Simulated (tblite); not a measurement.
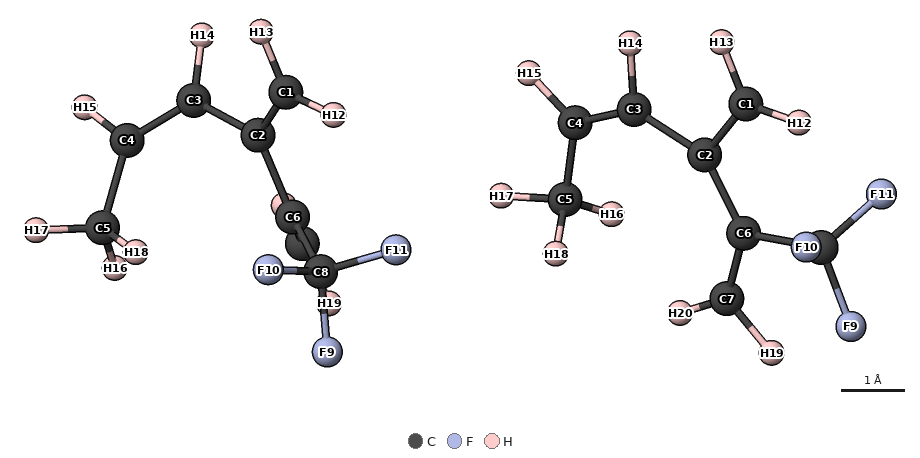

Two geometries of C8H9F3, drawn at one scale. One is the start of a relaxation, the other its converged end. The picture is a ball-and-stick view, seen at a tilt.

All numbers below come from GFN2-xTB geometry optimisation, gas phase in tblite. 

Question: Which one is relaxed?

Answer: The left one is the relaxed one. Over 190 geometry steps the energy falls by 204.3 kJ/mol. The atom that moves furthest after the best rigid fit is H20 (2.21 Å). By element the largest moves are H 2.21 Å, F 1.38 Å, C 1.31 Å. Among the contacts that change: C3–H14 1.158 → 1.082 Å, C1–C2 1.403 → 1.334 Å, C4–C5 1.426 → 1.491 Å, C7–H19 1.136 → 1.076 Å. Among the angles between lasting bonds that change: C3–C2–C6 140.4° → 117.4°, C1–C2–C3 107.1° → 120.8°, C6–C7–H20 133.9° → 120.6°. Groups turn about C2–C3 by about 45°, C4–C5 by about 40°, C2–C6 by about 35°.

Timing: the GFN2-xTB geometry optimisation behind this (20 atoms in its input) took 1.1 s of wall time on 2 threads of AMD EPYC 9R45, with a peak memory of 0.18 GiB. The host was shared, so the time is rough.
